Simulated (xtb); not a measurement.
## Run report: Si2N3H6, calculation of the molecule and its ions (part 1 of 2)

Si2N3H6, multiplicity 2, computed with GFN1-xTB (xtb 6.7.1).

The run did not end well. The geometry was optimised with GFN1-xTB.

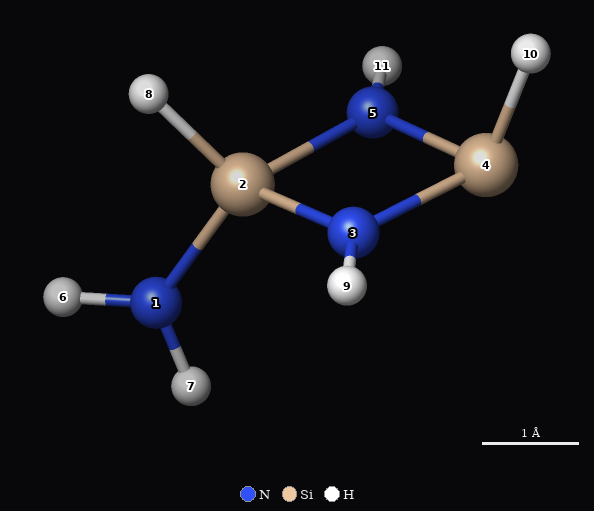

Fig. 1: The structure as given in the input (ball-and-stick view, seen at a tilt; atoms are numbered from 1 in the order of the input). Bond lengths as drawn: H–N 1.00 to 1.01 Å, H–Si 1.44 to 1.47 Å and N–Si 1.72 to 1.78 Å.

### Input file (coord)
```
$coord
     -0.219491689375      2.364746580573      2.926996794433  n
      0.768476025840      0.775921546771      0.270552089263  si
      0.706360728124     -2.552415282010      0.404930513985  n
     -1.394901338893     -2.852012461808     -2.211225230208  si
     -1.238072967810      0.504859231455     -2.388500437959  n
      0.591333098918      3.937471147793      3.623228590529  h
     -1.754232761490      1.939047976479      3.970484663190  h
      3.193561561573      1.868466705724     -0.322141612465  h
      1.442786998891     -3.832118916345      1.598349253470  h
      0.017952398184     -3.916419598764     -4.363453210806  h
     -2.113772053961      1.762434172871     -3.509202516169  h
$end
```

Hardware: 1 thread of Intel Xeon @ 2.70GHz, 189 GiB of memory available, shared host.

Command:
```bash
xtb coord --gfn 1 --acc 0.1 --uhf 1 --vipea > out.txt
```

### What the program printed
```
* xtb version 6.7.1
   ID    Z sym.   atoms
    1    7 n      1, 3, 5
    2   14 si     2, 4
    3    1 h      6-11

           -------------------------------------------------
          |                Calculation Setup                |
           -------------------------------------------------

          program call               : xtb coord --gfn 1 --acc 0.1 --uhf 1 --vipea
          coordinate file            : coord
          omp threads                :                     1

           -------------------------------------------------
          |                 G F N 1 - x T B                 |
           -------------------------------------------------

      * Hamiltonian:
        H0-scaling (s, p, d)           1.850000    2.250000    2.000000
        zeta-weighting                 0.000000
      * Dispersion:
        s8                             2.400000
        a1                             0.630000
        a2                             5.000000
        s9                             0.000000
      * Repulsion:
        kExp                           1.500000
        rExp                           1.000000
      * Coulomb:
        alpha                          2.000000
        third order                    atomic
        anisotropic                    false
      * Halogen bond correction:
        rad-scale                      1.300000
        damping                        0.440000

          ...................................................
          :                      SETUP                      :
          :.................................................:
          :  # basis functions                  44          :
          :  # atomic orbitals                  42          :
          :  # shells                           24          :
          :  # electrons                        29          :
          :  # halogen bonds                     0          :
          :  max. iterations                   250          :
          :  Hamiltonian                  GFN1-xTB          :
          :  restarted?                      false          :
          :  GBSA solvation                  false          :
          :  PC potential                    false          :
          :  electronic temp.          300.0000000     K    :
          :  accuracy                    0.1000000          :
          :  -> integral cutoff          0.3500000E+02      :
          :  -> integral neglect         0.1000000E-08      :
          :  -> SCF convergence          0.1000000E-06 Eh   :
          :  -> wf. convergence          0.2000000E-05 e    :
          :  Broyden damping             0.4000000          :
          :  net charge                          0          :
          :  unpaired electrons                  1          :
          ...................................................

 iter      E             dE          RMSdq      gap      omega  full diag
   1    -16.7409838 -0.167410E+02  0.717E+00    3.57       0.0  T
   2    -16.7605436 -0.195597E-01  0.439E+00    3.55       1.0  T
   3    -16.7564722  0.407143E-02  0.736E-01    3.45       1.0  T
   4    -16.7620280 -0.555582E-02  0.180E-01    3.50       1.0  T
   5    -16.7622499 -0.221952E-03  0.817E-02    3.50       1.0  T
   6    -16.7623748 -0.124913E-03  0.232E-02    3.50       1.3  T
   7    -16.7623758 -0.963287E-06  0.460E-03    3.50       6.6  T
   8    -16.7623758 -0.382509E-07  0.836E-04    3.50      36.1  T
   9    -16.7623758 -0.366163E-08  0.889E-05    3.50     339.1  T
  10    -16.7623758 -0.749978E-10  0.261E-05    3.50    1156.5  T
  11    -16.7623758 -0.218847E-11  0.112E-05    3.50    2685.8  T
  12    -16.7623758 -0.108358E-11  0.212E-06    3.50   14240.4  T

   *** convergence criteria satisfied after 12 iterations ***

         #    Occupation            Energy/Eh            Energy/eV
      -------------------------------------------------------------
         1        2.0000           -0.7231435             -19.6777
       ...           ...                  ...                  ...
         9        2.0000           -0.4558748             -12.4050
        10        2.0000           -0.4277867             -11.6407
        11        2.0000           -0.4144814             -11.2786
        12        2.0000           -0.4024400             -10.9509
        13        2.0000           -0.3996238             -10.8743
        14        2.0000           -0.3714651             -10.1081
        15        1.0000           -0.2955790              -8.0431 (HOMO)
        16                         -0.1668638              -4.5406 (LUMO)
        17                         -0.1224233              -3.3313
        18                         -0.1182047              -3.2165
        19                         -0.1081576              -2.9431
        20                         -0.0840822              -2.2880
       ...                                ...                  ...
        42                          1.7830487              48.5192
      -------------------------------------------------------------
                  HL-Gap            0.1287152 Eh            3.5025 eV
             Fermi-level           -0.2823717 Eh           -7.6837 eV

 SCC (total)                   0 d,  0 h,  0 min,  0.022 sec
 SCC setup                      ...        0 min,  0.000 sec (  0.894%)
 Dispersion                     ...        0 min,  0.000 sec (  0.248%)
 classical contributions        ...        0 min,  0.000 sec (  0.106%)
 integral evaluation            ...        0 min,  0.005 sec ( 23.513%)
 iterations                     ...        0 min,  0.006 sec ( 28.676%)
 molecular gradient             ...        0 min,  0.010 sec ( 45.222%)
 printout                       ...        0 min,  0.000 sec (  1.269%)

         :::::::::::::::::::::::::::::::::::::::::::::::::::::
         ::                     SUMMARY                     ::
         :::::::::::::::::::::::::::::::::::::::::::::::::::::
         :: total energy             -16.610034613146 Eh    ::
         :: gradient norm              0.000072027297 Eh/a0 ::
         :: HOMO-LUMO gap              3.502518903131 eV    ::
         ::.................................................::
         :: SCC energy               -16.762375849784 Eh    ::
         :: -> electrostatic           0.057890715713 Eh    ::
         :: repulsion energy           0.156550315268 Eh    ::
         :: dispersion energy         -0.004209078630 Eh    ::
         :: halogen bond corr.         0.000000000000 Eh    ::
         :: add. restraining           0.000000000000 Eh    ::
         :: total charge              -0.000000000000 e     ::
         :::::::::::::::::::::::::::::::::::::::::::::::::::::

           -------------------------------------------------
          |        vertical delta SCC IP calculation        |
           -------------------------------------------------

 iter      E             dE          RMSdq      gap      omega  full diag
   1    -16.3107088 -0.163107E+02  0.161E+00    2.06       0.0  T
   2    -16.3398945 -0.291857E-01  0.118E+00    1.04       1.0  T
   3    -16.3534905 -0.135960E-01  0.976E-01    1.57       1.0  T
   4    -16.3595732 -0.608273E-02  0.491E-01    1.41       1.0  T
   5    -16.3595272  0.460131E-04  0.105E-01    1.38       1.0  T
   6    -16.3596078 -0.806584E-04  0.547E-02    1.37       1.0  T
   7    -16.3596495 -0.416705E-04  0.103E-02    1.37       2.9  T
   8    -16.3596498 -0.341249E-06  0.465E-03    1.37       6.5  T
   9    -16.3596503 -0.427130E-06  0.860E-04    1.37      35.1  T
  10    -16.3596503 -0.147936E-07  0.360E-04    1.37      83.9  T
  11    -16.3596503 -0.208595E-08  0.145E-04    1.37     208.6  T
  12    -16.3596503 -0.499917E-09  0.665E-05    1.37     453.6  T
  13    -16.3596503 -0.993765E-10  0.988E-06    1.37    3051.9  T
  14    -16.3596503 -0.233058E-11  0.494E-06    1.37    6106.6  T
     SCC iter.                  ...        0 min,  0.007 sec
     gradient                   ...        0 min,  0.010 sec
------------------------------------------------------------------------
empirical IP shift (eV):    4.8455
delta SCC IP (eV):    6.1132
------------------------------------------------------------------------
           -------------------------------------------------
          |        vertical delta SCC EA calculation        |
           -------------------------------------------------

 iter      E             dE          RMSdq      gap      omega  full diag
   1    -16.8698602 -0.168699E+02  0.309E+00    3.47       0.0  T
   2    -16.9364044 -0.665442E-01  0.217E+00    2.97       1.0  T
   3    -16.9557377 -0.193333E-01  0.161E+00    3.35       1.0  T
   4    -16.9592764 -0.353877E-02  0.109E+00    3.24       1.0  T
   5    -16.9623642 -0.308780E-02  0.643E-01    3.32       1.0  T
   6    -16.9632360 -0.871799E-03  0.356E-01    3.34       1.0  T
   7    -16.9635920 -0.355984E-03  0.245E-01    3.35       1.0  T
   8    -16.9643484 -0.756384E-03  0.167E-01    3.35       1.0  T
   9    -16.9758780 -0.115296E-01  0.589E-01    3.21       1.0  T
  10    -16.9635366  0.123414E-01  0.157E-01    3.35       1.0  T
  11    -16.9632061  0.330492E-03  0.215E-01    3.35       1.0  T
  12    -16.9618245  0.138161E-02  0.723E-01    3.34       1.0  T
  13    -16.9602381  0.158647E-02  0.114E+00    3.34       1.0  T
  14    -16.9602576 -0.195548E-04  0.114E+00    3.34       1.0  T
  15    -16.9610704 -0.812736E-03  0.945E-01    3.34       1.0  T
  16    -16.9618405 -0.770120E-03  0.716E-01    3.34       1.0  T
  17    -16.9624944 -0.653908E-03  0.468E-01    3.34       1.0  T
  18    -16.9628857 -0.391363E-03  0.311E-01    3.35       1.0  T
  19    -16.9631591 -0.273341E-03  0.222E-01    3.35       1.0  T
  20    -16.9635053 -0.346191E-03  0.151E-01    3.35       1.0  T
  21    -16.9643430 -0.837736E-03  0.145E-01    3.35       1.0  T
  22    -16.9669488 -0.260576E-02  0.294E-01    3.30       1.0  T
  23    -16.9737771 -0.682833E-02  0.534E-01    3.23       1.0  T
  24    -17.0306714 -0.568943E-01  0.135E+00    2.93       1.0  T
  25    -19.2213247 -0.219065E+01  0.622E+00    1.50       1.0  T
  26   -203.0491741 -0.183828E+03  0.338E+01    0.60       1.0  T
  27   -201.4462836  0.160289E+01  0.382E+01    2.10       1.0  T
  28   -201.3671019  0.791817E-01  0.386E+01    1.93       1.0  T
  29   -201.7113438 -0.344242E+00  0.371E+01    2.13       1.0  T
  30   -201.1386486  0.572695E+00  0.415E+01    0.55       1.0  T
  31   -206.1012034 -0.496255E+01  0.493E+01    0.66       1.0  T
  32   -203.5387147  0.256249E+01  0.448E+01    0.07       1.0  T
  33   -201.4172568  0.212146E+01  0.386E+01    2.07       1.0  T
  34   -206.6854659 -0.526821E+01  0.507E+01    0.89       1.0  T
  35   -208.7810080 -0.209554E+01  0.550E+01    2.16       1.0  T
  36   -208.6876677  0.933404E-01  0.549E+01    2.09       1.0  T
  37   -207.3013893  0.138628E+01  0.520E+01    1.15       1.0  T
  38   -206.7989031  0.502486E+00  0.511E+01    0.86       1.0  T
  39   -207.6516415 -0.852738E+00  0.531E+01    1.26       1.0  T
  40   -207.5815385  0.701030E-01  0.531E+01    1.18       1.0  T
  41   -207.9419108 -0.360372E+00  0.524E+01    1.79       1.0  T
  42   -207.2404384  0.701472E+00  0.503E+01    1.55       1.0  T
  43   -208.3383964 -0.109796E+01  0.529E+01    2.13       1.0  T
  44   -208.0944309  0.243965E+00  0.520E+01    2.06       1.0  T
  45   -208.3250270 -0.230596E+00  0.526E+01    2.20       1.0  T
  46   -208.3333690 -0.834203E-02  0.526E+01    2.22       1.0  T
  47   -202.5316902  0.580168E+01  0.437E+01    0.20       1.0  T
  48   -201.1167014  0.141499E+01  0.429E+01    0.52       1.0  T
  49   -200.9996190  0.117082E+00  0.410E+01    1.54       1.0  T
  50   -201.2351179 -0.235499E+00  0.409E+01    1.00       1.0  T
  51   -201.1801011  0.550168E-01  0.402E+01    1.52       1.0  T
  52   -205.3856865 -0.420559E+01  0.458E+01    0.91       1.0  T
  53   -202.5594671  0.282622E+01  0.351E+01    0.30       1.0  T
  54   -201.1886460  0.137082E+01  0.403E+01    1.08       1.0  T
  55   -201.9993260 -0.810680E+00  0.424E+01    0.26       1.0  T
  56   -202.3687223 -0.369396E+00  0.345E+01    0.28       1.0  T
  57   -202.1721308  0.196591E+00  0.315E+01    0.44       1.0  T
  58    -25.1959529  0.176976E+03  0.178E+01    0.09       1.0  T
  59   -213.3227447 -0.188127E+03  0.756E+01    5.88       1.0  T
  60   -202.8223555  0.105004E+02  0.294E+01    0.10       1.0  T
  61    -16.6561959  0.186166E+03  0.630E+00    0.39       1.0  T
```

The xtb run behind this (11 atoms in its input) lasted 0.57 s of wall time on one thread of Intel Xeon at 2.7 GHz. The machine was shared with other jobs, which can slow a run.
